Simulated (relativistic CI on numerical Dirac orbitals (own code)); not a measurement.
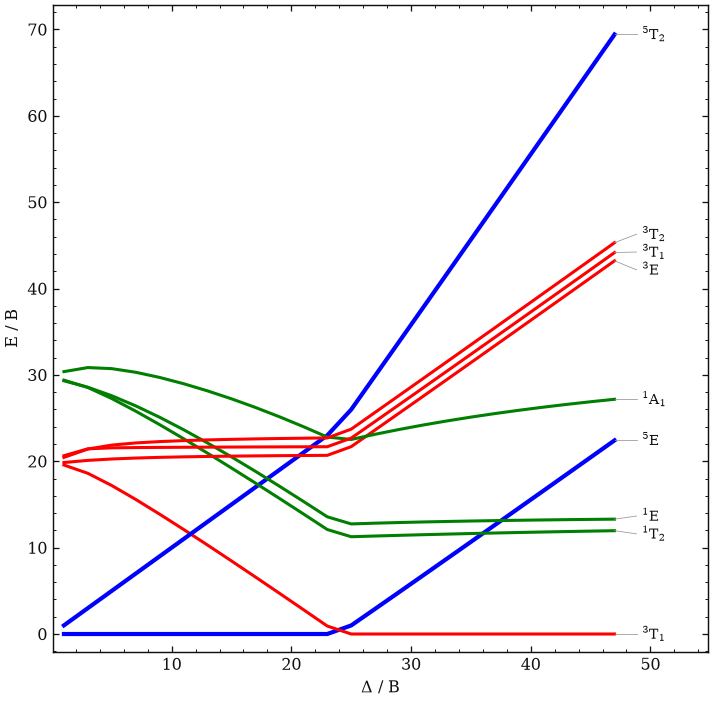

Energies of the terms of d⁴ in an octahedral field as Δ is swept, with B = 1,000 cm⁻¹, C = 3,920 cm⁻¹. Parametric ligand-field model of a d shell (Racah B and C, crystal field, no spin-orbit coupling), computed by exact diagonalisation. Parity subscripts are left off.

**What does the diagram show?**

The ground state changes: ⁵E from Δ/B = 1.00, then ³T₁ from Δ/B = 25.0. This is a change of spin, from S = 2.0 to S = 1.0, between Δ/B = 23.0 and Δ/B = 25.0. At Δ/B = 23.0 the lowest spin-allowed transitions from ⁵E go to ⁵T₂ at 23,000 cm⁻¹ (435 nm).
